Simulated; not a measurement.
# Geometry relaxation of Ni17Si7 (part 1 of 5)

Ni17Si7 (disordered cell, 24 atoms in the cell), computed with DFT PBE, scalar-relativistic, plane waves, PAW.

The run did not end well. It belongs to a series of runs on one base structure; here: the last frame of the dynamics. Figures and captions count atoms from 1; the log counts them from 0 in places.

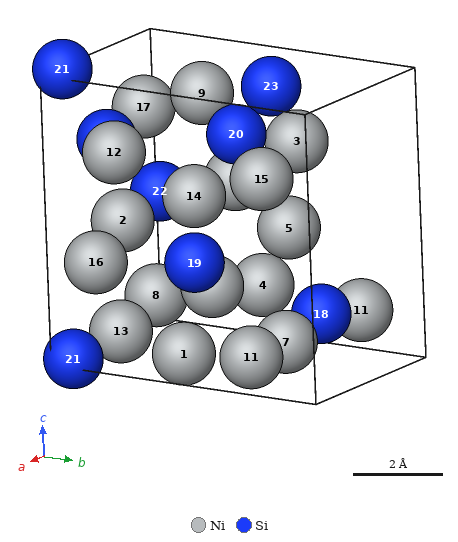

Figure 1. The structure as given in the input (spheres-only view of the cell of the calculation, seen slightly off an axis; atoms are numbered from 1 in the order of the input). An atom can appear more than once, as a periodic image.

## Input file
```yaml
crystal:
  lattice:
    - [6.891593, 0.072991, 0.351914]
    - [0.072991, 6.463049, -0.24131]
    - [0.351914, -0.24131, 6.756474]
  atoms:
    - { symbol: Ni, position: [0.8047695088, 0.4229777392, 0.0658332532], spin: 2.0 }
    - { symbol: Ni, position: [0.4263187145, 0.0490883979, 0.4139998491], spin: 2.0 }
    - { symbol: Ni, position: [0.3382387653, 0.6840185812, 0.758216171], spin: 2.0 }
    - { symbol: Ni, position: [0.1456743844, 0.4518029804, 0.1996640939], spin: 2.0 }
    - { symbol: Ni, position: [0.617318651, 0.7604272672, 0.5163036573], spin: 2.0 }
    - { symbol: Ni, position: [0.4791628766, 0.4019972163, 0.2436085612], spin: 2.0 }
    - { symbol: Ni, position: [0.6670877757, 0.7534904148, 0.1288612874], spin: 2.0 }
    - { symbol: Ni, position: [0.2401647493, 0.0872633186, 0.1305863369], spin: 2.0 }
    - { symbol: Ni, position: [0.3875926881, 0.3521988111, 0.888317247], spin: 2.0 }
    - { symbol: Ni, position: [0.1913346494, 0.3833839699, 0.5631491906], spin: 2.0 }
    - { symbol: Ni, position: [0.0232037983, 0.7712337541, 0.1359289613], spin: 2.0 }
    - { symbol: Ni, position: [0.8518835039, 0.2063797109, 0.7391993291], spin: 2.0 }
    - { symbol: Ni, position: [0.5890841824, 0.095357623, 0.063774912], spin: 2.0 }
    - { symbol: Ni, position: [0.5764188787, 0.387768292, 0.5679160874], spin: 2.0 }
    - { symbol: Ni, position: [0.9306148501, 0.7965877491, 0.739533772], spin: 2.0 }
    - { symbol: Ni, position: [0.8000081473, 0.0997224911, 0.3370752056], spin: 2.0 }
    - { symbol: Ni, position: [0.2010617763, 0.0497365468, 0.7701925815], spin: 2.0 }
    - { symbol: Si, position: [0.3519016211, 0.7579796037, 0.1750112208] }
    - { symbol: Si, position: [0.8574870568, 0.4987016192, 0.399202964] }
    - { symbol: Si, position: [0.6645861639, 0.5944021712, 0.8236353605] }
    - { symbol: Si, position: [0.9267150116, 0.054137567, 0.0184690136] }
    - { symbol: Si, position: [0.08705778, 0.0515472136, 0.4598796679] }
    - { symbol: Si, position: [0.0795552033, 0.4849382869, 0.8795715135] }
    - { symbol: Si, position: [0.5474799749, 0.0513548137, 0.7148333243] }
  symmetry: { detect: false }
basis:
  ecutwfc: 420
kpoints:
  mp_grid: { grid: [2, 2, 2], shift: [0.5, 0.5, 0.5] }
hamiltonian:
  xc: pbe
scf:
  occupations: { method: gaussian, width: 0.1 }
  lower_state_search: "off"
output:
  forces: true
  stress: true
  eigenvalues: true
  populations: true
magnetization:
  spin_polarized: true
relax:
  adjacent_minimum: "off"
  f_tol: 0.04
  max_steps: 70
  cell: { stress_tol: 0.3 }
```

Machine: 2 threads of Intel Xeon @ 2.50GHz (Skylake/Cascade Lake), 189 GiB of memory available, shared host.

Command:
```bash
dft run input.yaml --threads 2 --pin off --max-ram 5120MiB --backend cpu --events-out ev --progress --plain --runs-dir out
```

## Log
```
Engine: dft, x86_64-unknown-linux-gnu
Pseudopotentials: kind: paw
Pseudopotential: Ni, paw, valence charge 18, recommended cutoff 420 eV (normal), Ni.paw
Pseudopotential: Si, paw, valence charge 4, recommended cutoff 420 eV (normal), Si.paw
Functional definition: PBE
  parameter kappa = 0.804
  parameter beta = 0.06672455060314922
  exchange = pbe_x(kappa = kappa, mu = beta*pi^2/3)
  correlation = pbe_c(beta = beta)
Crystal: 24 atoms, lattice volume = 299.688 Å³
Basis set: ecut = 420 eV, 5847 PW (Γ), exchange–correlation on 96×90×96 points (8 copies of the dense FFT grid, shifted against one another)
Bands: 221, of which v1, the nominal top of the filled ones, is band 167 counted from 1 (166 counted from 0)
Symmetry: 1 space group operations
k-points: 4 of 8 (time reversal used)
Non-local potential: Ni, projectors of the file, l = 0: 3, l = 1: 2, l = 2: 3, l = 3: 1
Non-local potential: Si, projectors of the file, l = 0: 2, l = 1: 2, l = 2: 2
PAW form: soft (Blöchl's): semilocal exchange-correlation on the pseudo side does not see the compensation charge
PAW one-centre angular grid: Ni, 590 points (default); XC on 64 Gauss nodes
PAW one-centre angular grid: Si, 110 points (default); XC on 64 Gauss nodes
Initial density: superposition of atomic densities (chi_scale 0.1, normalization cell)
Starting moments: Σ|m| = 34 μB on 17 of 24 sites
Initial wavefunctions: pseudopotential atomic-orbital guess
Functional: x = pbe(κ = 0.804, μ = 0.2195149727645171), c = pbe(β = 0.06672455060314922)
SCF iter   1: F=—  HF=-103726.352042 eV  |F-HF|=—  |Δ(HF+E_count)|=         —  Δρ=1.99e-1 (↑1.06e-1 ↓1.99e-1)  dr2=3.22e1  dr2_m=6.24e1  M=8.092 μB ∫|m|=11.147 μB  β_m=0.30  ethr=3.10e-3  ⟨swp⟩=5.0  Hψ=5886  notcnv=0  defer=66
preconditioner: auto → Kerker (q_TF=auto, 2.778 Å⁻¹)  [metal: Δε(μ)=0.026 eV  Ē_g=9.331 eV  σ=0.100 eV  W_gap=0.15  n_scr=100 (ndim 8)  ℏωp=30.2 eV  f_vac=0.001  D(μ)=19.64/eV (n_scr^D=206)]
spin=Collinear: Kerker preconditioning applied to the charge; magnetization (m = ρ↑ − ρ↓) channel mixes plain (no charge-response kernel on spin).
SCF iter   2: F=—  HF=-103723.744764 eV  |F-HF|=—  |Δ(HF+E_count)|=    2.61e0  Δρ=1.39e-1 (↑1.39e-1 ↓1.33e-1)  dr2=5.45e0  dr2_m=4.98e1  M=10.377 μB ∫|m|=13.670 μB  β_m=0.30  ethr=3.10e-3  ⟨swp⟩=2.5  Hψ=2793  notcnv=0  defer=272
Mixer restart at iter 2: flushing history
spin-set hold released at iteration 2 (the charge has settled, or the pull on large starting moments outlasts its swing): the magnetisation degrees of freedom join the quasi-Newton model from the next iteration; the mixer history was flushed
SCF iter   3: F=—  HF=-103726.402828 eV  |F-HF|=—  |Δ(HF+E_count)|=    2.66e0  Δρ=1.25e-1 (↑1.02e-1 ↓1.25e-1)  dr2=9.57e0  dr2_m=3.45e1  M=8.158 μB ∫|m|=11.404 μB  β_m=0.65  ethr=1.63e-3  ⟨swp⟩=2.5  Hψ=2764  notcnv=0  defer=272
SCF iter   4: F=—  HF=-103738.294028 eV  |F-HF|=—  |Δ(HF+E_count)|=    1.19e1  Δρ=1.68e-1 (↑1.10e-1 ↓1.68e-1)  dr2=1.64e2  dr2_m=1.24e1  M=5.804 μB ∫|m|=8.170 μB  β_m=0.22  ethr=1.63e-3  ⟨swp⟩=4.2  Hψ=3257  notcnv=0  defer=272  recentre
SCF iter   5: F=—  HF=-103730.405384 eV  |F-HF|=—  |Δ(HF+E_count)|=    7.89e0  Δρ=8.57e-2 (↑8.44e-2 ↓8.57e-2)  dr2=2.71e1  dr2_m=1.29e1  M=6.739 μB ∫|m|=9.324 μB  β_m=0.36  ethr=1.63e-3  ⟨swp⟩=3.0  Hψ=3670  notcnv=0  defer=274
SCF iter   6: F=—  HF=-103730.608203 eV  |F-HF|=—  |Δ(HF+E_count)|=   2.03e-1  Δρ=2.47e-2 (↑2.05e-2 ↓2.47e-2)  dr2=3.77e0  dr2_m=3.33e-1  M=0.996 μB ∫|m|=2.435 μB  β_m=0.34  ethr=1.63e-3  ⟨swp⟩=3.1  Hψ=2483  notcnv=0  defer=274
SCF iter   7: F=—  HF=-103730.524612 eV  |F-HF|=—  |Δ(HF+E_count)|=   8.36e-2  Δρ=1.87e-2 (↑1.65e-2 ↓1.87e-2)  dr2=2.54e0  dr2_m=2.47e-1  M=0.853 μB ∫|m|=2.132 μB  β_m=0.38  ethr=1.13e-3  ⟨swp⟩=2.0  Hψ=2181  notcnv=0  defer=276
SCF iter   8: F=—  HF=-103730.523298 eV  |F-HF|=—  |Δ(HF+E_count)|=   1.31e-3  Δρ=1.25e-2 (↑1.00e-2 ↓1.25e-2)  dr2=7.68e-1  dr2_m=1.52e-1  M=0.617 μB ∫|m|=1.687 μB  β_m=0.65  ethr=7.60e-4  ⟨swp⟩=2.0  Hψ=1634  notcnv=0  defer=276
SCF iter   9: F=—  HF=-103730.781729 eV  |F-HF|=—  |Δ(HF+E_count)|=   2.58e-1  Δρ=2.49e-2 (↑1.67e-2 ↓2.49e-2)  dr2=4.34e0  dr2_m=1.26e-1  M=0.393 μB ∫|m|=1.065 μB  β_m=0.52  ethr=2.30e-4  ⟨swp⟩=2.0  Hψ=2557  notcnv=0  defer=276  recentre
SCF iter  10: F=—  HF=-103730.637042 eV  |F-HF|=—  |Δ(HF+E_count)|=   1.45e-1  Δρ=1.02e-2 (↑1.02e-2 ↓7.73e-3)  dr2=7.82e-1  dr2_m=1.45e-2  M=0.308 μB ∫|m|=0.568 μB  β_m=0.49  ethr=2.30e-4  ⟨swp⟩=2.0  Hψ=2262  notcnv=0  defer=276
SCF iter  11: F=—  HF=-103730.607280 eV  |F-HF|=—  |Δ(HF+E_count)|=   2.98e-2  Δρ=4.89e-3 (↑4.40e-3 ↓4.89e-3)  dr2=1.73e-1  dr2_m=1.71e-2  M=0.310 μB ∫|m|=0.525 μB  β_m=0.59  ethr=2.30e-4  ⟨swp⟩=2.0  Hψ=1965  notcnv=0  defer=276
SCF iter  12: F=—  HF=-103730.626182 eV  |F-HF|=—  |Δ(HF+E_count)|=   1.89e-2  Δρ=7.08e-3 (↑7.08e-3 ↓6.72e-3)  dr2=4.40e-1  dr2_m=4.41e-3  M=0.337 μB ∫|m|=0.468 μB  β_m=0.46  ethr=5.17e-5  ⟨swp⟩=2.1  Hψ=2381  notcnv=0  defer=276  recentre
SCF iter  13: F=—  HF=-103730.617033 eV  |F-HF|=—  |Δ(HF+E_count)|=   9.15e-3  Δρ=6.76e-3 (↑4.37e-3 ↓6.76e-3)  dr2=2.87e-1  dr2_m=1.18e-2  M=0.252 μB ∫|m|=0.406 μB  β_m=0.34  ethr=5.17e-5  ⟨swp⟩=2.0  Hψ=2254  notcnv=0  defer=276
SCF iter  14: F=—  HF=-103730.604753 eV  |F-HF|=—  |Δ(HF+E_count)|=   1.23e-2  Δρ=2.46e-3 (↑2.46e-3 ↓2.40e-3)  dr2=4.69e-2  dr2_m=5.44e-3  M=0.276 μB ∫|m|=0.360 μB  β_m=0.34  ethr=5.17e-5  ⟨swp⟩=2.0  Hψ=1632  notcnv=0  defer=276
SCF iter  15: F=—  HF=-103730.604906 eV  |F-HF|=—  |Δ(HF+E_count)|=   1.54e-4  Δρ=2.33e-3 (↑1.34e-3 ↓2.33e-3)  dr2=2.71e-2  dr2_m=3.26e-3  M=0.207 μB ∫|m|=0.260 μB  β_m=0.35  ethr=1.40e-5  ⟨swp⟩=1.0  Hψ=1492  notcnv=0  defer=276
SCF iter  16: F=—  HF=-103730.606105 eV  |F-HF|=—  |Δ(HF+E_count)|=   1.20e-3  Δρ=1.92e-3 (↑1.92e-3 ↓1.91e-3)  dr2=3.02e-2  dr2_m=1.64e-3  M=0.166 μB ∫|m|=0.209 μB  β_m=0.30  ethr=8.11e-6  ⟨swp⟩=2.1  Hψ=1863  notcnv=0  defer=276
SCF iter  17: F=—  HF=-103730.605593 eV  |F-HF|=—  |Δ(HF+E_count)|=   5.12e-4  Δρ=1.54e-3 (↑1.54e-3 ↓1.41e-3)  dr2=1.92e-2  dr2_m=1.05e-3  M=0.121 μB ∫|m|=0.167 μB  β_m=0.26  ethr=8.11e-6  ⟨swp⟩=1.0  Hψ=1492  notcnv=0  defer=276
SCF iter  18: F=—  HF=-103730.605097 eV  |F-HF|=—  |Δ(HF+E_count)|=   4.95e-4  Δρ=8.33e-4 (↑8.33e-4 ↓7.48e-4)  dr2=3.33e-3  dr2_m=8.27e-4  M=0.081 μB ∫|m|=0.136 μB  β_m=0.32  ethr=5.74e-6  ⟨swp⟩=1.0  Hψ=1492  notcnv=0  defer=276
SCF iter  19: F=—  HF=-103730.605360 eV  |F-HF|=—  |Δ(HF+E_count)|=   2.63e-4  Δρ=8.13e-4 (↑7.47e-4 ↓8.13e-4)  dr2=3.78e-3  dr2_m=5.77e-4  M=0.067 μB ∫|m|=0.116 μB  β_m=0.34  ethr=9.96e-7  ⟨swp⟩=2.0  Hψ=1871  notcnv=0  defer=276
SCF iter  20: F=—  HF=-103730.605375 eV  |F-HF|=—  |Δ(HF+E_count)|=   1.53e-5  Δρ=6.77e-4 (↑6.77e-4 ↓5.98e-4)  dr2=2.48e-3  dr2_m=4.93e-4  M=0.058 μB ∫|m|=0.105 μB  β_m=0.44  ethr=9.96e-7  ⟨swp⟩=2.2  Hψ=1868  notcnv=0  defer=276
SCF iter  21: F=—  HF=-103730.605867 eV  |F-HF|=—  |Δ(HF+E_count)|=   4.91e-4  Δρ=1.09e-3 (↑8.30e-4 ↓1.09e-3)  dr2=8.42e-3  dr2_m=2.82e-4  M=0.039 μB ∫|m|=0.076 μB  β_m=0.10  ethr=7.41e-7  ⟨swp⟩=2.0  Hψ=2025  notcnv=0  defer=276  recentre
SCF iter  22: F=—  HF=-103730.605430 eV  |F-HF|=—  |Δ(HF+E_count)|=   4.37e-4  Δρ=4.61e-4 (↑4.61e-4 ↓2.73e-4)  dr2=4.24e-4  dr2_m=3.02e-4  M=0.053 μB ∫|m|=0.088 μB  β_m=0.16  ethr=7.41e-7  ⟨swp⟩=2.0  Hψ=2000  notcnv=0  defer=276
SCF iter  23: F=—  HF=-103730.605469 eV  |F-HF|=—  |Δ(HF+E_count)|=   3.95e-5  Δρ=2.86e-4 (↑2.43e-4 ↓2.86e-4)  dr2=4.44e-4  dr2_m=8.97e-5  M=0.025 μB ∫|m|=0.047 μB  β_m=0.24  ethr=1.27e-7  ⟨swp⟩=2.0  Hψ=2227  notcnv=0  defer=276
SCF iter  24: F=—  HF=-103730.605465 eV  |F-HF|=—  |Δ(HF+E_count)|=   4.35e-6  Δρ=3.06e-4 (↑3.06e-4 ↓1.73e-4)  dr2=5.08e-4  dr2_m=4.48e-5  M=0.021 μB ∫|m|=0.036 μB  β_m=0.28  ethr=1.27e-7  ⟨swp⟩=1.5  Hψ=1634  notcnv=0  defer=276
SCF iter  25: F=—  HF=-103730.605510 eV  |F-HF|=—  |Δ(HF+E_count)|=   4.48e-5  Δρ=2.46e-4 (↑1.63e-4 ↓2.46e-4)  dr2=3.95e-4  dr2_m=2.17e-5  M=0.013 μB ∫|m|=0.023 μB  β_m=0.33  ethr=1.27e-7  ⟨swp⟩=1.8  Hψ=1733  notcnv=0  defer=276
SCF iter  26: F=—  HF=-103730.605544 eV  |F-HF|=—  |Δ(HF+E_count)|=   3.46e-5  Δρ=1.55e-4 (↑1.55e-4 ↓1.46e-4)  dr2=2.08e-4  dr2_m=1.31e-5  M=0.009 μB ∫|m|=0.017 μB  β_m=0.41  ethr=1.18e-7  ⟨swp⟩=1.0  Hψ=1492  notcnv=0  defer=276
SCF iter  27: F=—  HF=-103730.605514 eV  |F-HF|=—  |Δ(HF+E_count)|=   3.10e-5  Δρ=1.45e-4 (↑1.41e-4 ↓1.45e-4)  dr2=1.93e-4  dr2_m=9.15e-6  M=0.007 μB ∫|m|=0.014 μB  β_m=0.53  ethr=6.22e-8  ⟨swp⟩=1.8  Hψ=1515  notcnv=0  defer=276
SCF iter  28: F=—  HF=-103730.605527 eV  |F-HF|=—  |Δ(HF+E_count)|=   1.30e-5  Δρ=1.62e-4 (↑1.62e-4 ↓1.56e-4)  dr2=2.44e-4  dr2_m=2.12e-6  M=0.002 μB ∫|m|=0.007 μB  β_m=0.37  ethr=5.79e-8  ⟨swp⟩=2.0  Hψ=1884  notcnv=0  defer=276
SCF iter  29: F=—  HF=-103730.605512 eV  |F-HF|=—  |Δ(HF+E_count)|=   1.47e-5  Δρ=1.17e-4 (↑1.17e-4 ↓9.74e-5)  dr2=1.24e-4  dr2_m=2.29e-6  M=0.002 μB ∫|m|=0.007 μB  β_m=0.28  ethr=5.79e-8  ⟨swp⟩=2.0  Hψ=1828  notcnv=0  defer=276
SCF iter  30: F=—  HF=-103730.605554 eV  |F-HF|=—  |Δ(HF+E_count)|=   4.21e-5  Δρ=7.63e-5 (↑6.19e-5 ↓7.63e-5)  dr2=4.60e-5  dr2_m=2.47e-6  M=0.002 μB ∫|m|=0.006 μB  β_m=0.25  ethr=3.71e-8  ⟨swp⟩=1.0  Hψ=1492  notcnv=0  defer=276
SCF iter  31: F=—  HF=-103730.605394 eV  |F-HF|=—  |Δ(HF+E_count)|=   1.60e-4  Δρ=3.29e-5 (↑3.29e-5 ↓2.97e-5)  dr2=1.07e-5  dr2_m=1.58e-6  M=0.001 μB ∫|m|=0.004 μB  β_m=0.35  ethr=1.38e-8  ⟨swp⟩=1.0  Hψ=1768  notcnv=0  defer=276
SCF iter  32: F=—  HF=-103730.605395 eV  |F-HF|=—  |Δ(HF+E_count)|=   1.08e-6  Δρ=4.42e-5 (↑4.42e-5 ↓3.99e-5)  dr2=1.78e-5  dr2_m=6.11e-7  M=0.001 μB ∫|m|=0.003 μB  β_m=0.40  ethr=3.20e-9  ⟨swp⟩=2.0  Hψ=1996  notcnv=0  defer=276
SCF iter  33: F=—  HF=-103730.605396 eV  |F-HF|=—  |Δ(HF+E_count)|=   1.26e-6  Δρ=5.98e-5 (↑5.98e-5 ↓4.91e-5)  dr2=2.97e-5  dr2_m=2.58e-7  M=0.000 μB ∫|m|=0.002 μB  β_m=0.29  ethr=3.20e-9  ⟨swp⟩=2.0  Hψ=2036  notcnv=0  defer=276
SCF iter  34: F=—  HF=-103730.605395 eV  |F-HF|=—  |Δ(HF+E_count)|=   1.25e-6  Δρ=2.23e-5 (↑2.23e-5 ↓1.68e-5)  dr2=4.52e-6  dr2_m=6.34e-8  M=0.000 μB ∫|m|=0.001 μB  β_m=0.24  ethr=3.20e-9  ⟨swp⟩=2.2  Hψ=2072  notcnv=0  defer=276
SCF iter  35: F=—  HF=-103730.605395 eV  |F-HF|=—  |Δ(HF+E_count)|=   1.33e-7  Δρ=1.32e-5 (↑1.32e-5 ↓1.28e-5)  dr2=1.95e-6  dr2_m=4.94e-8  M=0.001 μB ∫|m|=0.001 μB  β_m=0.20  ethr=1.35e-9  ⟨swp⟩=1.0  Hψ=1492  notcnv=0  defer=276
SCF iter  36: F=—  HF=-103730.605395 eV  |F-HF|=—  |Δ(HF+E_count)|=   7.05e-8  Δρ=7.58e-6 (↑7.58e-6 ↓6.67e-6)  dr2=3.73e-7  dr2_m=4.77e-8  M=0.000 μB ∫|m|=0.001 μB  β_m=0.18  ethr=5.84e-10  ⟨swp⟩=1.0  Hψ=1492  notcnv=0  defer=276
SCF iter  37: F=—  HF=-103730.605395 eV  |F-HF|=—  |Δ(HF+E_count)|=   1.33e-8  Δρ=4.45e-6 (↑4.45e-6 ↓4.41e-6)  dr2=1.07e-7  dr2_m=4.18e-8  M=0.000 μB ∫|m|=0.001 μB  β_m=0.41  ethr=1.12e-10  ⟨swp⟩=1.0  Hψ=1492  notcnv=0  defer=276
SCF iter  38: F=—  HF=-103730.605395 eV  |F-HF|=—  |Δ(HF+E_count)|=   5.80e-8  Δρ=7.36e-6 (↑6.83e-6 ↓7.36e-6)  dr2=5.05e-7  dr2_m=8.54e-9  M=0.000 μB ∫|m|=0.000 μB  β_m=0.31  ethr=2.99e-11  ⟨swp⟩=9.5  Hψ=7970  notcnv=0  recentre
SCF iter  39: F=—  HF=-103730.605395 eV  |F-HF|=—  |Δ(HF+E_count)|=   1.26e-8  Δρ=3.97e-6 (↑3.14e-6 ↓3.97e-6)  dr2=1.25e-7  dr2_m=3.18e-9  M=0.000 μB ∫|m|=0.000 μB  β_m=0.32  ethr=3.20e-11  ⟨swp⟩=2.0  Hψ=2068  notcnv=0
SCF iter  40: F=—  HF=-103730.605395 eV  |F-HF|=—  |Δ(HF+E_count)|=  1.02e-10  Δρ=4.06e-6 (↑4.06e-6 ↓2.95e-6)  dr2=1.26e-7  dr2_m=2.20e-9  M=0.000 μB ∫|m|=0.000 μB  β_m=0.25  ethr=2.99e-11  ⟨swp⟩=3.0  Hψ=4402  notcnv=0
iter 41 did not close the SCF: its close was put off for a magnetic moment that had not settled (scf_convergence_deferred on its scf_iter line)
SCF iter  41: F=-103730.605395 eV  HF=-103730.605395 eV  |F-HF|=1.00e-8  |Δ(HF+E_count)|=   4.98e-9  Δρ=1.41e-6 (↑1.41e-6 ↓1.07e-6)  dr2=1.36e-8  dr2_m=1.57e-9  M=0.000 μB ∫|m|=0.000 μB  β_m=0.31  ethr=2.99e-11  ⟨swp⟩=2.0  Hψ=3931  notcnv=0
iter 42 did not close the SCF: its close was put off for a magnetic moment that had not settled (scf_convergence_deferred on its scf_iter line)
SCF iter  42: F=-103730.605395 eV  HF=-103730.605395 eV  |F-HF|=1.54e-8  |Δ(HF+E_count)|=  3.20e-10  Δρ=1.42e-6 (↑1.29e-6 ↓1.42e-6)  dr2=1.73e-8  dr2_m=1.03e-9  M=0.000 μB ∫|m|=0.000 μB  β_m=0.27  ethr=4.08e-12  ⟨swp⟩=1.5  Hψ=3824  notcnv=0
iter 43 did not close the SCF: its close was put off for a magnetic moment that had not settled (scf_convergence_deferred on its scf_iter line)
SCF iter  43: F=-103730.605395 eV  HF=-103730.605395 eV  |F-HF|=3.73e-9  |Δ(HF+E_count)|=  6.26e-10  Δρ=9.16e-7 (↑9.16e-7 ↓7.12e-7)  dr2=5.05e-9  dr2_m=5.15e-10  M=0.000 μB ∫|m|=0.000 μB  β_m=0.31  ethr=4.08e-12  ⟨swp⟩=1.0  Hψ=3292  notcnv=0
SCF iter  44: F=-103730.605395 eV  HF=-103730.605395 eV  |F-HF|=6.33e-9  |Δ(HF+E_count)|=  4.95e-10  Δρ=9.79e-7 (↑9.79e-7 ↓7.89e-7)  dr2=7.31e-9  dr2_m=2.32e-10  M=0.000 μB ∫|m|=0.000 μB  ethr=1.51e-12  ⟨swp⟩=1.0  Hψ=3973  notcnv=0
```

The PBE cell relaxation behind this (24 atoms in its input) was stopped at its time limit after 17 min of wall time on 2 threads of Intel Xeon at 2.5 GHz (Skylake/Cascade Lake). The machine was shared, so the time is rough. The program was a development build.
